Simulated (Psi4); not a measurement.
Single-point calculation, with input and output: SiNH5F (part 1 of 2)

SiNH5F, multiplicity 2, computed with OMP2/def2-SVPD, UHF (Psi4 1.11).

The geometry comes from this level: GFN2-xTB.

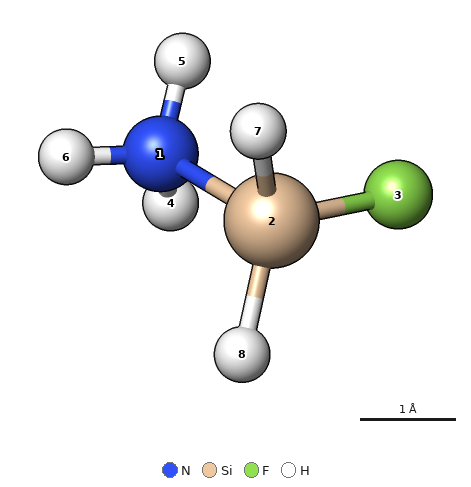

*The structure as given in the input (ball-and-stick view, seen at a tilt; atoms are numbered from 1 in the order of the input).*

Bond lengths as drawn: F–Si 1.58 Å, H–N 1.02 to 1.03 Å, H–Si 1.44 Å and N–Si 1.92 Å.

**Results in brief**

```json
{"quantity": "outcome", "value": "converged"}
{"quantity": "total energy", "value": "−445.993111 hartree"}
{"quantity": "SCF energy", "value": "−445.484227 hartree"}
{"quantity": "MP2 energy", "value": "−445.986449 hartree"}
{"quantity": "correlation energy", "value": "−0.508884 hartree"}
{"quantity": "basis functions", "value": "107"}
{"quantity": "⟨S²⟩", "value": "0.756"}
{"quantity": "hardware", "value": "1 thread of AMD EPYC (Zen 3), 192 GiB of memory available, shared host"}
{"quantity": "wall time", "value": "2.6 min"}
{"quantity": "peak memory", "value": "0.43 GiB"}
```

**Input file (job.py)**
```python
import psi4

psi4.set_memory('1600 MB')
psi4.set_num_threads(1)
psi4.core.set_output_file('output.dat', False)

molecule = psi4.geometry("""
0 2
N     -0.535820     0.589390    -0.466360
Si     0.506880    -0.604250     0.621480
F      1.429750    -1.105450    -0.564460
H     -1.007460     0.078820    -1.220220
H      0.064380     1.284690    -0.922250
H     -1.254260     1.099540     0.052300
H      1.234300     0.284380     1.496420
H     -0.437760    -1.627130     1.003090
symmetry c1
no_reorient
no_com
""")

psi4.set_options({
    'basis': 'def2-SVPD',
    'reference': 'uhf',
    'puream': True,
    'e_convergence': 1e-09,
    'd_convergence': 1e-08,
    'scf_type': 'pk',
    'num_frozen_docc': 7,
    'maxiter': 200,
})

e, wfn = psi4.energy('omp2', return_wfn=True)
print('E =', round(e, 9))
```

Command:
```bash
python job.py
```

**What the program printed**
```
=> Loading Basis Set <=

    Name: DEF2-SVPD
    Role: ORBITAL
    Keyword: BASIS

         ---------------------------------------------------------
                                   SCF
                              UHF Reference
                        1 Threads,   1525 MiB Core
         ---------------------------------------------------------

  ==> Geometry <==

    Molecular point group: c1
    Full point group: C1

    Geometry (in Angstrom), charge = 0, multiplicity = 2:

       Center              X                  Y                   Z               Mass
    ------------   -----------------  -----------------  -----------------  -----------------
         N           -0.535820000000     0.589390000000    -0.466360000000    14.003074004430
         SI           0.506880000000    -0.604250000000     0.621480000000    27.976926534650
         F            1.429750000000    -1.105450000000    -0.564460000000    18.998403162730
         H           -1.007460000000     0.078820000000    -1.220220000000     1.007825032230
         H            0.064380000000     1.284690000000    -0.922250000000     1.007825032230
         H           -1.254260000000     1.099540000000     0.052300000000     1.007825032230
         H            1.234300000000     0.284380000000     1.496420000000     1.007825032230
         H           -0.437760000000    -1.627130000000     1.003090000000     1.007825032230

  Running in c1 symmetry.

  Rotational constants: A =      0.54518  B =      0.17261  C =      0.14151 [cm^-1]
  Rotational constants: A =  16343.97764  B =   5174.73299  C =   4242.38944 [MHz]
  Nuclear repulsion =  125.505317637637859

  Charge       = 0
  Multiplicity = 2
  Electrons    = 35
  Nalpha       = 18
  Nbeta        = 17

  ==> Algorithm <==

  SCF Algorithm Type is PK.
  DIIS enabled.
  MOM disabled.
  Fractional occupation disabled.
  Guess Type is SAD.
  Energy threshold   = 1.00e-09
  Density threshold  = 1.00e-08
  Integral threshold = 1.00e-12

  ==> Primary Basis <==

  Basis Set: DEF2-SVPD
    Blend: DEF2-SVPD
    Number of shells: 47
    Number of basis functions: 107
    Number of Cartesian functions: 113
    Spherical Harmonics?: true
    Max angular momentum: 2

  ==> Integral Setup <==

  Using in-core PK algorithm.
   Calculation information:
      Number of atoms:                   8
      Number of AO shells:              47
      Number of primitives:             79
      Number of atomic orbitals:       113
      Number of basis functions:       107

      Integral cutoff                 1.00e-12
      Number of threads:                 1

  Performing in-core PK
  Using 33391062 doubles for integral storage.
  We computed 629821 shell quartets total.
  Whereas there are 636756 unique shell quartets.

  ==> DiskJK: Disk-Based J/K Matrices <==

    J tasked:                  Yes
    K tasked:                  Yes
    wK tasked:                  No
    Memory [MiB]:             1144
    Schwarz Cutoff:          1E-12

  Minimum eigenvalue in the overlap matrix is 2.0434195624E-04.
  Reciprocal condition number of the overlap matrix is 2.3455583919E-05.
    Using symmetric orthogonalization.

  ==> Pre-Iterations <==

  SCF Guess: Superposition of Atomic Densities via on-the-fly atomic UHF (no occupation information).

   -------------------------
    Irrep   Nso     Nmo
   -------------------------
     A        107     107
   -------------------------
    Total     107     107
   -------------------------

  ==> Iterations <==

                        Total Energy        Delta E     RMS |[F,P]|

   @UHF iter SAD:  -444.97870057392805   -4.44979e+02   0.00000e+00
   @UHF iter   1:  -445.38611924746078   -4.07419e-01   3.93240e-03 DIIS/ADIIS
   @UHF iter   2:  -445.46164356281213   -7.55243e-02   2.17119e-03 DIIS/ADIIS
   @UHF iter   3:  -445.48069199541573   -1.90484e-02   3.90328e-04 DIIS/ADIIS
   @UHF iter   4:  -445.48269184038963   -1.99984e-03   1.17174e-04 DIIS/ADIIS
   @UHF iter   5:  -445.48309281226483   -4.00972e-04   6.95279e-05 DIIS
   @UHF iter   6:  -445.48335082257688   -2.58010e-04   4.81561e-05 DIIS
   @UHF iter   7:  -445.48352213378502   -1.71311e-04   3.91273e-05 DIIS
   @UHF iter   8:  -445.48379206477466   -2.69931e-04   3.13404e-05 DIIS
   @UHF iter   9:  -445.48401155360307   -2.19489e-04   2.21299e-05 DIIS
   @UHF iter  10:  -445.48417036493936   -1.58811e-04   1.26559e-05 DIIS
   @UHF iter  11:  -445.48421145263251   -4.10877e-05   6.35983e-06 DIIS
   @UHF iter  12:  -445.48422181162221   -1.03590e-05   3.92495e-06 DIIS
   @UHF iter  13:  -445.48422459081246   -2.77919e-06   2.67345e-06 DIIS
   @UHF iter  14:  -445.48422608436118   -1.49355e-06   1.75916e-06 DIIS
   @UHF iter  15:  -445.48422669582692   -6.11466e-07   9.74623e-07 DIIS
   @UHF iter  16:  -445.48422683033294   -1.34506e-07   5.81388e-07 DIIS
   @UHF iter  17:  -445.48422687829918   -4.79662e-08   2.61384e-07 DIIS
   @UHF iter  18:  -445.48422688550926   -7.21008e-09   1.18447e-07 DIIS
   @UHF iter  19:  -445.48422688624885   -7.39590e-10   5.03876e-08 DIIS
   @UHF iter  20:  -445.48422688633366   -8.48104e-11   1.78913e-08 DIIS
   @UHF iter  21:  -445.48422688634173   -8.07177e-12   7.98060e-09 DIIS
  Energy and wave function converged.

  ==> Post-Iterations <==

   @Spin Contamination Metric:   6.156690489E-03
   @S^2 Expected:                7.500000000E-01
   @S^2 Observed:                7.561566905E-01
   @S   Expected:                5.000000000E-01
   @S   Observed:                5.000000000E-01

    Orbital Energies [Eh]
    ---------------------

    Alpha Occupied:

       1A    -68.834631     2A    -26.294833     3A    -15.662766
       4A     -6.193660     5A     -4.307019     6A     -4.305154
       7A     -4.303137     8A     -1.580094     9A     -1.257473
      10A     -0.796446    11A     -0.743391    12A     -0.740271
      13A     -0.694321    14A     -0.682024    15A     -0.659896
      16A     -0.567427    17A     -0.509893    18A     -0.120262

    Alpha Virtual:

      19A      0.068129    20A      0.101466    21A      0.117145
      22A      0.134184    23A      0.155127    24A      0.172226
      25A      0.177992    26A      0.193612    27A      0.225573
      28A      0.229135    29A      0.232487    30A      0.255253
      31A      0.268353    32A      0.285299    33A      0.304513
      34A      0.305618    35A      0.325368    36A      0.350192
      37A      0.377472    38A      0.381195    39A      0.409328
      40A      0.418859    41A      0.428001    42A      0.441844
      43A      0.467506    44A      0.468117    45A      0.479566
      46A      0.480939    47A      0.500324    48A      0.518852
      49A      0.527231    50A      0.579229    51A      0.585432
      52A      0.598641    53A      0.605125    54A      0.645854
      55A      0.648265    56A      0.661644    57A      0.780936
      58A      0.809745    59A      0.832546    60A      0.845695
      61A      0.870034    62A      0.874198    63A      0.961987
      64A      0.980075    65A      0.982536    66A      1.058470
      67A      1.102836    68A      1.135345    69A      1.137531
      70A      1.181941    71A      1.198083    72A      1.240463
      73A      1.303091    74A      1.396092    75A      1.600671
      76A      1.605373    77A      1.610794    78A      1.680367
      79A      1.790055    80A      1.918062    81A      1.943519
      82A      1.970658    83A      1.991196    84A      2.056935
      85A      2.091126    86A      2.123273    87A      2.146607
      88A      2.193852    89A      2.244183    90A      2.289883
      91A      2.344241    92A      2.374540    93A      2.394178
      94A      2.451251    95A      2.513805    96A      2.602005
      97A      2.815012    98A      3.105528    99A      3.110780
     100A      3.285534   101A      3.731010   102A      3.740077
     103A      3.763738   104A      3.794397   105A      3.820612
     106A      3.826374   107A      4.008592

    Beta Occupied:

       1A    -68.833169     2A    -26.293271     3A    -15.655547
       4A     -6.191663     5A     -4.304346     6A     -4.302104
       7A     -4.300655     8A     -1.576228     9A     -1.244153
      10A     -0.789242    11A     -0.736190    12A     -0.735886
      13A     -0.684957    14A     -0.680550    15A     -0.653677
      16A     -0.557566    17A     -0.513610

    Beta Virtual:

      18A      0.079703    19A      0.104028    20A      0.124170
      21A      0.148104    22A      0.160245    23A      0.175177
      24A      0.185292    25A      0.194868    26A      0.204663
      27A      0.239825    28A      0.240546    29A      0.246915
      30A      0.270974    31A      0.279011    32A      0.297516
      33A      0.308969    34A      0.317415    35A      0.336497
      36A      0.357507    37A      0.382980    38A      0.396541
      39A      0.419222    40A      0.431229    41A      0.439190
      42A      0.450238    43A      0.474736    44A      0.476008
      45A      0.487505    46A      0.489682    47A      0.510678
      48A      0.522980    49A      0.533189    50A      0.588646
      51A      0.590744    52A      0.605946    53A      0.611693
      54A      0.649699    55A      0.653016    56A      0.668640
      57A      0.785535    58A      0.813982    59A      0.840928
      60A      0.846934    61A      0.875985    62A      0.877386
      63A      0.968312    64A      0.988229    65A      0.989172
      66A      1.061630    67A      1.104812    68A      1.142207
      69A      1.149372    70A      1.188001    71A      1.203286
      72A      1.245503    73A      1.304358    74A      1.396152
      75A      1.604982    76A      1.608029    77A      1.613873
      78A      1.685736    79A      1.789862    80A      1.919844
      81A      1.945820    82A      1.974521    83A      1.991823
      84A      2.056059    85A      2.092308    86A      2.125224
      87A      2.148127    88A      2.193133    89A      2.246216
      90A      2.292295    91A      2.346674    92A      2.377580
      93A      2.397348    94A      2.452462    95A      2.514126
      96A      2.601525    97A      2.817778    98A      3.109199
      99A      3.113847   100A      3.289106   101A      3.734241
     102A      3.742395   103A      3.764542   104A      3.796437
     105A      3.823081   106A      3.829454   107A      4.010877

    Final Occupation by Irrep:
              A
    DOCC [    17 ]
    SOCC [     1 ]
    NA   [    18 ]
    NB   [    17 ]

  @UHF Final Energy:  -445.48422688634173

   => Energetics <=

    Nuclear Repulsion Energy =            125.5053176376378588
    One-Electron Energy =                -865.6735753762284276
    Two-Electron Energy =                 294.6840308522488385
    Total Energy =                       -445.4842268863417303

  UHF NO Occupations:
  HONO-2 :   16  A 1.9996138
  HONO-1 :   17  A 1.9977231
  HONO-0 :   18  A 1.0000000
  LUNO+0 :   19  A 0.0022769
  LUNO+1 :   20  A 0.0003862
  LUNO+2 :   21  A 0.0002241
  LUNO+3 :   22  A 0.0000758

Computation Completed

Properties will be evaluated at   0.000000,   0.000000,   0.000000 [a0]

Properties computed using the SCF density matrix

 Multipole Moments:

 ------------------------------------------------------------------------------------
     Multipole            Electronic (a.u.)      Nuclear  (a.u.)        Total (a.u.)
 ------------------------------------------------------------------------------------

 L = 1.  Multiply by 2.5417464519 to convert [e a0] to [Debye]
 Dipole X            :        -28.2538608           27.9916249           -0.2622359
 Dipole Y            :         25.2328948          -24.8735579            0.3593368
 Dipole Z            :         -1.9471031            1.4463964           -0.5007067
 Magnitude           :                                                    0.6697744

 ------------------------------------------------------------------------------------

	total time  =          6 seconds =       0.10 minutes
  Constructing Basis Sets for DFOCC...

   => Loading Basis Set <=

    Name: (DEF2-SVPD AUX)
    Role: JKFIT
    Keyword: DF_BASIS_SCF

   => Loading Basis Set <=

    Name: (DEF2-SVPD AUX)
    Role: RIFIT
    Keyword: DF_BASIS_CC
```
